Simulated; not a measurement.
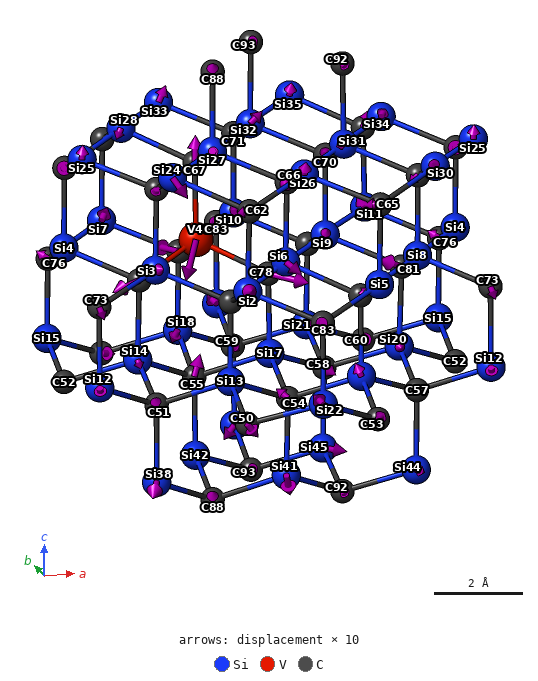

A relaxation of a defect cell of composition Si₄₇VC₄₈. The starting structure is drawn; purple arrows show the displacements, 10 times their true length.

The picture is a ball-and-stick view of the atoms within 5.8 Å of the atom that moves most (axes of the cell of the calculation), seen slightly off an axis.

The atoms of the start lie slightly off their symmetric places, so part of the fall in energy undoes that.

Computed with DFT, PBEsol, PAW, plane waves. (plane-wave cutoff 420 eV; k-point mesh 1 × 1 × 1; mesh shifted by (0.25, 0.25, 0.25); collinear spin; atoms relaxed in a fixed cell; force threshold 0.03 eV/Å; at most 80 steps)

**Describe the change and its energy.**

The largest move is that of a C atom, 0.11 Å roughly along [3 −2 0]. By element the largest moves are C 0.11 Å, V 0.10 Å, Si 0.07 Å. The cell stays as it was. Some distances before and after: C–V 1.820 → 1.982 Å, C–V 1.864 → 1.955 Å, C–Si 1.964 → 1.885 Å, C–Si 1.811 → 1.886 Å. Among the angles between lasting bonds that change: Si–C–V 112.8° → 105.7°, Si–C–V 110.8° → 104.9°, Si–C–V 111.2° → 106.1°. After 4 geometry steps the energy has fallen by 1.757 eV per cell of the calculation. Largest force component: 3 eV/Å at the start, 0.015 eV/Å at the end.

The PBEsol relaxation behind this (96 atoms in its input) took 6.1 s (wall time) on one NVIDIA GB200 GPU, with 8 threads of Arm Neoverse V2. Launch command: `dft run in.yaml --threads 8 --pin off --max-ram 118750MiB --runs-dir r --events-out ev --progress --plain --backend cuda --devices 0, --max-vram 170GiB`. The host was shared, and the program was a development build.
